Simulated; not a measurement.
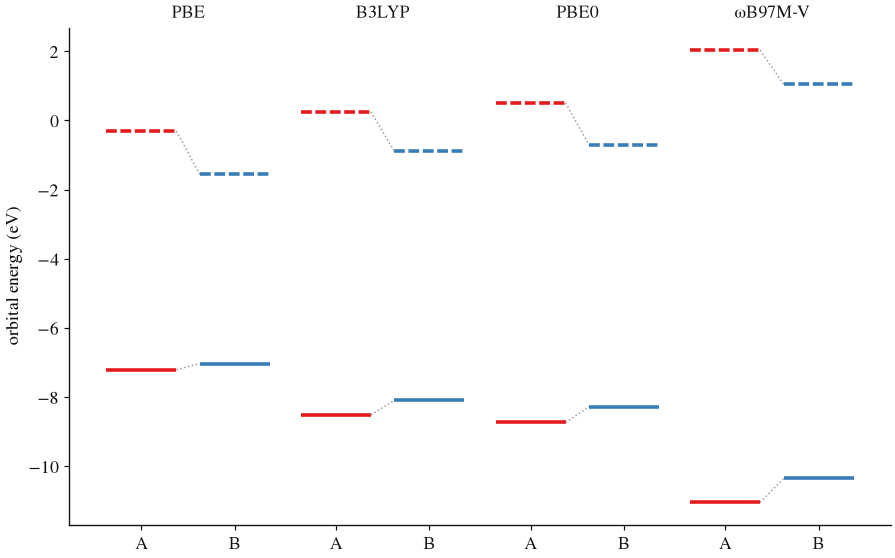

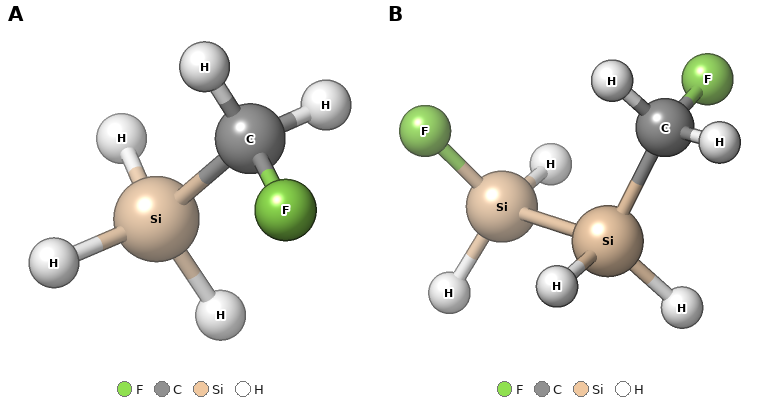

One change: A, CH₅FSi (SMILES FC[SiH3]), becomes B, CH₆F₂Si₂ (SMILES FC[SiH2][SiH2]F). H on Si is replaced by SiH₂F (bound through Si). HOMO (solid) and LUMO (dashed) computed in def2-TZVPP at PBE0-D4/def2-TZVP geometries, both minima by their frequencies, gas phase. Empty levels above zero depend strongly on the basis.

### What does the change do to HOMO and LUMO?

PBE: the HOMO rises by 0.18 eV, the LUMO falls by 1.25 eV, and the separation goes from 6.90 to 5.47 eV. B3LYP: the HOMO rises by 0.42 eV, the LUMO falls by 1.14 eV, and the separation goes from 8.76 to 7.20 eV. PBE0: the HOMO rises by 0.45 eV, the LUMO falls by 1.21 eV, and the separation goes from 9.24 to 7.58 eV. ωB97M-V: the HOMO rises by 0.69 eV, the LUMO falls by 0.98 eV, and the separation goes from 13.08 to 11.40 eV.

### Do the functionals agree on the effect?

They agree on the direction for both levels; the HOMO shift lies between 0.18 and 0.69 eV and the LUMO shift between −1.25 and −0.98 eV, while the separations themselves differ by up to 6.2 eV between functionals.

Known limits of this run: one conformer of each flexible molecule.
